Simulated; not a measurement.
# H2O on Al(111), ontop start, 2x2 cell: photoemission fingerprints, part 2 of 5

Aim: how the adsorbate changes the work function, the valence spectrum and the core levels in H2O on Al(111), ontop start, 2x2 cell.

DFT, LDA, plane-wave PAW, default files, scalar-relativistic (the session's first sound run).

So far, work function, upper face (eV): step 2 (the clean face) 4.17.

### 3. Relaxation

System of this step: Al16H2O. The cell holds 19 atoms: 2 H, 1 O and 16 Al. Its edges and angles: a = 5.713 Å, b = 5.713 Å, c = 24.497 Å, α = 90.0°, β = 90.0°, γ = 60.0°. It derives from Al. How the cell was made: adsorbate; added: H2O; site: ontop; coverage 0.25 monolayer; cell: 2x2; on one face. Regions: ad, 3 atoms (2 H and 1 O); L1, 4 atoms (4 Al); L2, 4 atoms (4 Al); L3, 4 atoms (4 Al); rest, 4 atoms (4 Al). Vacuum lies along c.

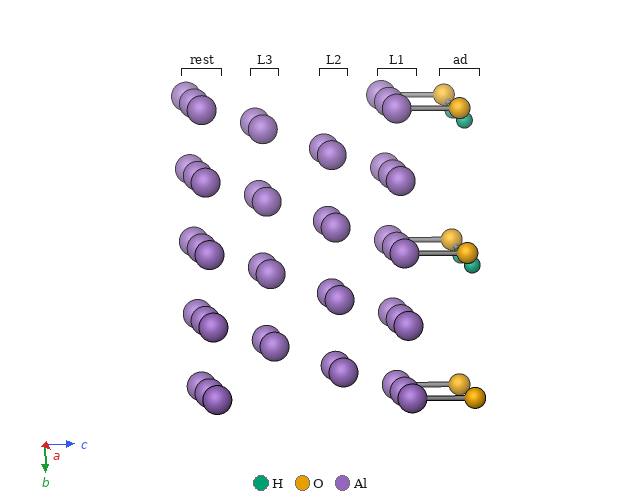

The cell of this step (hydrogen teal, oxygen orange, aluminium purple). 1×2×1 cells are drawn. Some periodic images of atoms are drawn too.

The cut or typed positions aren't at rest, and spectra shift with geometry, so the relaxation comes first. 8 atoms are held to stand for the bulk. A dipole correction cancels the field between unlike faces.

File input.yaml:

```yaml
crystal:
  lattice:
    - [5.713422792, 0.0, 0.0]
    - [2.856711396, 4.9479692804, 0.0]
    - [0.0, 0.0, 24.4974852626]
  atoms:
    - { symbol: H, position: [0.085787975, 0.101051557, 0.693846127] }
    - { symbol: H, position: [0.818767118, 0.101051557, 0.693846127] }
    - { symbol: O, position: [0.002475835, 0.0, 0.683640998] }
    - { symbol: Al, position: [0.0, 0.0, 0.591794836] }
    - { symbol: Al, position: [0.5, 0.0, 0.591794836] }
    - { symbol: Al, position: [0.0, 0.5, 0.591794836] }
    - { symbol: Al, position: [0.5, 0.5, 0.591794836] }
    - { symbol: Al, position: [0.833333333, 0.333333333, 0.496581181] }
    - { symbol: Al, position: [0.333333333, 0.333333333, 0.496581181] }
    - { symbol: Al, position: [0.833333333, 0.833333333, 0.496581181] }
    - { symbol: Al, position: [0.333333333, 0.833333333, 0.496581181] }
    - { symbol: Al, position: [0.166666667, 0.166666667, 0.401367527] }
    - { symbol: Al, position: [0.666666667, 0.166666667, 0.401367527] }
    - { symbol: Al, position: [0.166666667, 0.666666667, 0.401367527] }
    - { symbol: Al, position: [0.666666667, 0.666666667, 0.401367527] }
    - { symbol: Al, position: [0.0, 0.0, 0.306153873] }
    - { symbol: Al, position: [0.5, 0.0, 0.306153873] }
    - { symbol: Al, position: [0.0, 0.5, 0.306153873] }
    - { symbol: Al, position: [0.5, 0.5, 0.306153873] }
kpoints:
  mp_grid: { grid: [6, 6, 1] }
scf:
  occupations: { method: fermi_dirac, width: 0.05 }
  n_extra_bands: 15
hamiltonian:
  xc: lda
  pseudopotentials: { kind: paw }
output:
  forces: true
  write_potential: true
  volumetric_format: []
efield:
  axis: 3
  dipole_correction: true
relax:
  f_tol: 0.03
  max_steps: 45
  constraints: [{ sites: [11, 12, 13, 14, 15, 16, 17, 18] }]
```

On the command line:

```sh
dft run input.yaml --threads 4 --pin off --max-ram 8192MiB --backend cpu --events-out ev --progress --plain --runs-dir out
```

Numbers of over 12 decimals in the logs are rounded to 6 here.

Log:

```text
[...]
Crystal: 19 atoms, lattice volume = 692.540 Å³
Basis set: ecut = 420 eV, 13593 PW (Γ)
Bands: 43, of which v1, the nominal top of the filled ones, is band 28 counted from 1 (27 counted from 0)
Symmetry: 1 space group operations
[...]
k-points: 20 of 36 (time reversal used)
[...]
SCF iter   1: F=—  HF=-8789.042334 eV  |F-HF|=—  |Δ(HF+E_count)|=         —  Δρ=3.04e-3  dr2=1.27e-1  ethr=1.77e-3  p=0.129 e·Å  D=3.37e-2 V/Å  ΔV_dip=-0.82 eV  dr2_dipole=1.31e-3  V_vac-E_F(+/−)=3.33/4.16 eV  ⟨swp⟩=12.6  Hψ=5918  notcnv=0  defer=22
[...]
SCF iter   6: F=-8789.016824 eV  HF=-8789.016830 eV  |F-HF|=6.01e-6  |Δ(HF+E_count)|=   3.49e-6  Δρ=1.14e-5  dr2=5.07e-6  ethr=4.02e-8  p=0.194 e·Å  D=5.06e-2 V/Å  ΔV_dip=-1.24 eV  dr2_dipole=2.31e-6  V_vac-E_F(+/−)=3.00/4.24 eV  ⟨swp⟩=11.9  Hψ=7680  notcnv=0
SCF 1 converged in 6 iterations: F = -8789.016824 eV  dr2 = 5.07e-6
[...]
relax step   1: F+E_penalty+E_count = -8789.01682449 eV  Δ(F+E_penalty+E_count) = +0.000e0 eV  max|allowed force component| = 1.918e0 eV/Å  Δτ_max = 0.0000 Å  (6 SCF iters, dr2 threshold 2.25e-5 eV, accepted)
[...]
SCF iter   5: F=-8789.165723 eV  HF=-8789.165788 eV  |F-HF|=6.51e-5  |Δ(HF+E_count)|=   8.76e-5  Δρ=5.90e-5  dr2=6.12e-5  ethr=1.79e-7  p=0.169 e·Å  D=4.42e-2 V/Å  ΔV_dip=-1.08 eV  dr2_dipole=2.22e-5  V_vac-E_F(+/−)=3.10/4.19 eV  ⟨swp⟩=13.2  Hψ=8654  notcnv=0
SCF 2 converged in 5 iterations: F = -8789.165723 eV  dr2 = 6.12e-5
  Residual-converged pass: ⟨swp⟩=1.1  Hψ=943  notcnv=0  max |occ|·‖R‖ = 7.1e-9 eV (tolerance 1.0e-8 eV)  dr2=6.12e-5  dr2_onsite=4.11e-7  max |Δocc| = 2.0e-10
[...]
relax step   2: F+E_penalty+E_count = -8789.16572265 eV  Δ(F+E_penalty+E_count) = -1.489e-1 eV  max|allowed force component| = 4.913e-1 eV/Å  Δτ_max = 0.1950 Å  (5 SCF iters, dr2 threshold 1.00e-4 eV, accepted)
[...]
SCF iter   5: F=-8789.203329 eV  HF=-8789.203329 eV  |F-HF|=5.01e-7  |Δ(HF+E_count)|=   7.09e-7  Δρ=3.31e-5  dr2=8.51e-6  ethr=2.69e-8  p=0.142 e·Å  D=3.70e-2 V/Å  ΔV_dip=-0.91 eV  dr2_dipole=2.43e-8  V_vac-E_F(+/−)=3.28/4.19 eV  ⟨swp⟩=13.6  Hψ=8696  notcnv=0
SCF 3 converged in 5 iterations: F = -8789.203329 eV  dr2 = 8.51e-6
relax step   3: F+E_penalty+E_count = -8789.20332898 eV  Δ(F+E_penalty+E_count) = -3.761e-2 eV  max|allowed force component| = 2.327e-1 eV/Å  Δτ_max = 0.1903 Å  (5 SCF iters, dr2 threshold 1.51e-5 eV, accepted)
[...]
relax step   4: F+E_penalty+E_count = -8789.21425722 eV  Δ(F+E_penalty+E_count) = -1.093e-2 eV  max|allowed force component| = 1.319e-1 eV/Å  Δτ_max = 0.1094 Å  (6 SCF iters, dr2 threshold 3.55e-6 eV, accepted)
[...]
relax step   5: F+E_penalty+E_count = -8789.21626609 eV  Δ(F+E_penalty+E_count) = -2.009e-3 eV  max|allowed force component| = 5.564e-2 eV/Å  Δτ_max = 0.0462 Å  (5 SCF iters, dr2 threshold 3.90e-6 eV, accepted)
SCF iter   1: F=—  HF=-8789.217767 eV  |F-HF|=—  |Δ(HF+E_count)|=         —  Δρ=1.06e-3  dr2=2.49e-3  ethr=3.94e-5  p=0.152 e·Å  D=3.98e-2 V/Å  ΔV_dip=-0.97 eV  dr2_dipole=2.69e-5  V_vac-E_F(+/−)=3.23/4.20 eV  ⟨swp⟩=3.0  Hψ=2216  notcnv=0  defer=55
[...]
SCF iter   6: F=-8789.217250 eV  HF=-8789.217250 eV  |F-HF|=1.32e-8  |Δ(HF+E_count)|=   8.11e-9  Δρ=8.40e-7  dr2=1.68e-8  ethr=1.79e-10  p=0.151 e·Å  D=3.95e-2 V/Å  ΔV_dip=-0.97 eV  dr2_dipole=7.00e-9  V_vac-E_F(+/−)=3.23/4.20 eV  ⟨swp⟩=11.3  Hψ=6281  notcnv=0
SCF 6 converged in 6 iterations: F = -8789.217250 eV  dr2 = 1.68e-8
relax step   6: F+E_penalty+E_count = -8789.21725016 eV  Δ(F+E_penalty+E_count) = -9.841e-4 eV  max|allowed force component| = 1.995e-2 eV/Å  Δτ_max = 0.0227 Å  (6 SCF iters, accepted)
NSCF: frozen V_eff on 20 k-points
[...]
SCF converged after 6 iterations
Free energy (F): -8789.217250 eV
[...]
Internal energy: -8789.154256 eV  (E = F + TS)
E sigma→0 (E₀):  -8789.185753 eV
Entropy (-TS):   -0.062994 eV (-3.315 meV/atom)
Fermi energy:    0.931607 eV
Dipole field:    D = 0.039422 V/Å  (p = 0.150877 e·Å, saw-weighted, corrected)
Work function:   Φ+ = 3.2347 eV   Φ− = 4.2004 eV
[...]
--- Forces (eV/Å), atoms counted from 1 ---
  atom   1  H      0.00543729    -0.00475218     0.00004727
  atom   2  H     -0.00548506    -0.00456546     0.00041500
  atom   3  O     -0.00124238     0.01994532    -0.00252604
  atom   4  Al     0.00005756     0.00505071    -0.00904218
  atom   5  Al     0.00074343    -0.00068904     0.00367438
  atom   6  Al    -0.00435787    -0.00626433     0.00524881
  atom   7  Al     0.00482974    -0.00716282     0.00517651
  atom   8  Al     0.00004679    -0.00242500    -0.00181324
  atom   9  Al    -0.00004412    -0.00138249    -0.00046963
  atom  10  Al     0.00108177     0.00183623    -0.00166219
  atom  11  Al    -0.00120079     0.00196482    -0.00215190
  atom  12  Al    -0.02692940     0.00388009    -0.10943327
  atom  13  Al     0.02690117     0.00386429    -0.11053697
  atom  14  Al     0.00014008     0.01144517    -0.15636124
  atom  15  Al    -0.00001166    -0.01990398    -0.09341788
  atom  16  Al    -0.00060521    -0.02292488     0.10279963
  atom  17  Al     0.00068240    -0.04659782     0.13866559
  atom  18  Al    -0.01775142     0.03474213     0.11568186
  atom  19  Al     0.01773126     0.03400193     0.11621392
  max |Σ_I F_I| component: 5.08e-4 eV/Å
--- Band table (eV; the first three rows and the last of 20) ---
  k-point 0: bands = [... 24 lower, -1.0862, -1.0766, -0.8764, 0.3780, 0.7969, 0.8208, 1.0607, 1.1073, ... 11 higher]
  k-point 1: bands = [... 24 lower, -0.4865, -0.2841, -0.1888, 0.2299, 0.3407, 0.6121, 0.8136, 1.5724, ... 11 higher]
  k-point 2: bands = [... 24 lower, -0.0737, 0.1184, 0.5273, 1.0137, 1.1265, 1.2751, 1.5213, 1.8161, ... 11 higher]
  k-point 19: bands = [... 24 lower, 0.3004, 0.3478, 1.1901, 1.2454, 1.4193, 1.4320, 1.7367, 1.7671, ... 11 higher]
--- Relaxed structure (6 steps of the walk, 6 accepted, 0 SCFs on fresh bases) ---
  F+E_penalty+E_count = -8789.21725016 eV   max|allowed force component| = 1.995e-2 eV/Å
  atoms:
    - { symbol: H, position: [0.064928, 0.150427, 0.678783] }
    - { symbol: H, position: [0.786204, 0.153639, 0.678855] }
    - { symbol: O, position: [-0.016398, 0.033850, 0.673843] }
    - { symbol: Al, position: [0.00491764, -0.010133, 0.591020] }
    - { symbol: Al, position: [0.496680, 0.00663548, 0.585936] }
    - { symbol: Al, position: [0.000286304, 0.500819, 0.585147] }
    - { symbol: Al, position: [0.498832, 0.500905, 0.585193] }
    - { symbol: Al, position: [0.835732, 0.328496, 0.493851] }
    - { symbol: Al, position: [0.332895, 0.334288, 0.492941] }
    - { symbol: Al, position: [0.833241, 0.834394, 0.493025] }
    - { symbol: Al, position: [0.332334, 0.834409, 0.493054] }
    - { symbol: Al, position: [0.166666667, 0.166667, 0.401368] }
    - { symbol: Al, position: [0.666666667, 0.166667, 0.401368] }
    - { symbol: Al, position: [0.166666667, 0.666667, 0.401368] }
    - { symbol: Al, position: [0.666666667, 0.666667, 0.401368] }
    - { symbol: Al, position: [0.0, 0.0, 0.306153873] }
    - { symbol: Al, position: [0.5, 0.0, 0.306153873] }
    - { symbol: Al, position: [-5.551115123125783e-17, 0.500000, 0.306153873] }
    - { symbol: Al, position: [0.5, 0.500000, 0.306153873] }
```

Run time: 62 s. Hardware: 4 threads of Intel Xeon at 2.80GHz (Skylake/Cascade Lake), shared host; peak memory 1.2 GiB; 3.8 min of CPU time.

The steps of the relaxation:

```
step  energy less that of the first step (eV)  largest force component (eV/Å)
   1                                   0.0000                          1.9184
   2                                  -0.1489                          0.4913
   3                                  -0.1865                          0.2327
   4                                  -0.1974                          0.1319
   5                                  -0.1994                          0.0556
   6                                  -0.2004                          0.0199
```

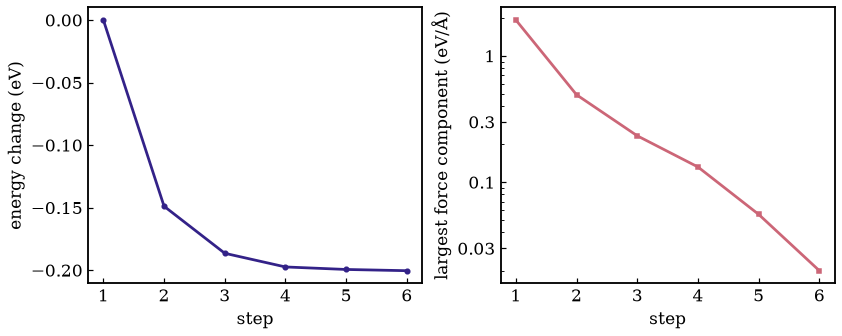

Energy and largest force along the relaxation.

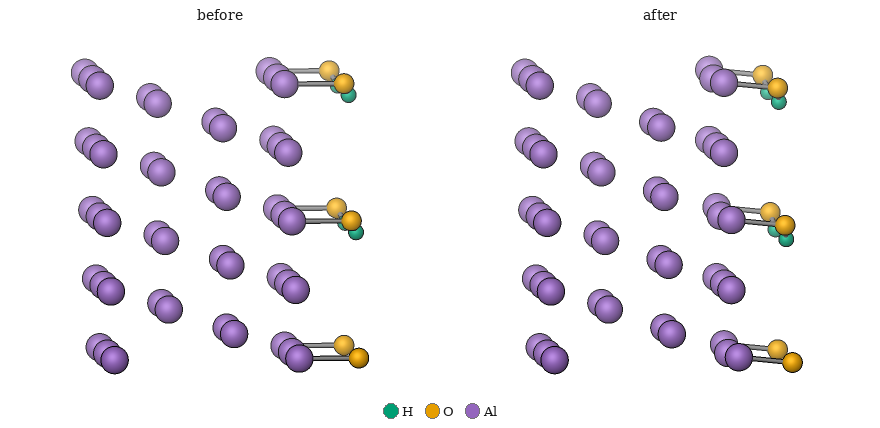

Before and after, at one scale.

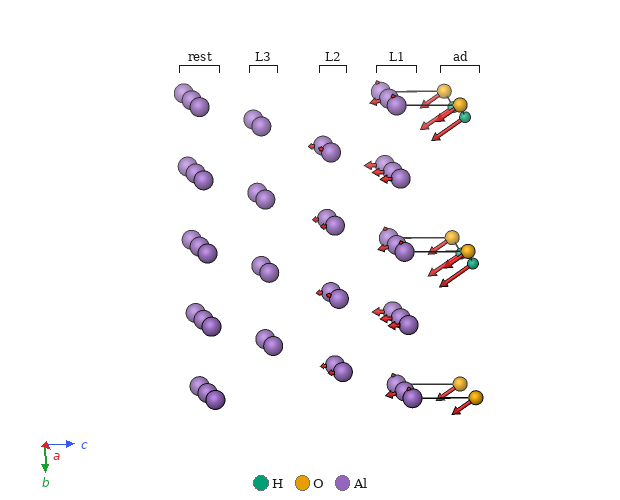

Displacements in the relaxation, exaggerated; the longest in the cell stands for 0.45 Å. 1×2×1 cells are drawn. Some periodic images of atoms are drawn too.

The atoms that moved most (Å):

```
atom      dx     dy      dz  length
  H2  -0.036  0.260  -0.367   0.452
  H1   0.022  0.244  -0.369   0.443
  O3  -0.011  0.167  -0.240   0.293
 Al6   0.004  0.004  -0.163   0.163
 Al7  -0.004  0.004  -0.162   0.162
 Al5   0.000  0.033  -0.144   0.147
 Al9   0.000  0.005  -0.089   0.089
Al10   0.003  0.005  -0.087   0.087
```

This step gave:

```yaml
free_energy: -8789.2173 eV
energy_at_zero_smearing: -8789.1858 eV
smearing_term_ts: 0.06299 eV
fermi_energy: 0.9316 eV
symmetry_operations: 1
work_function_upper_face: 3.234 eV
work_function_lower_face: 4.201 eV
```

The relaxation ends 11 meV an atom lower, with a largest force component of 0.020 eV/Å on the free atoms. Between step 2 and this run (19 atoms) the value for the work function, upper face moves from 4.17 eV to 3.23 eV (-23 %).

[end of part 2 of 5]

[Logs are printed without paths, hosts, clocks, repeated set-up lines and the standing remarks that a program may print on its own settings, such as how far it seeks lower states.]

[Hosts, paths, dates, database ids (printed as entryN), source tags and the programs' standing remarks are cut or masked in the printed files.]

[Maps of the electrostatic potential energy from the program leave out the sawtooth potential of an applied field or a dipole correction, so their vacuum need not be flat; work functions include it.]
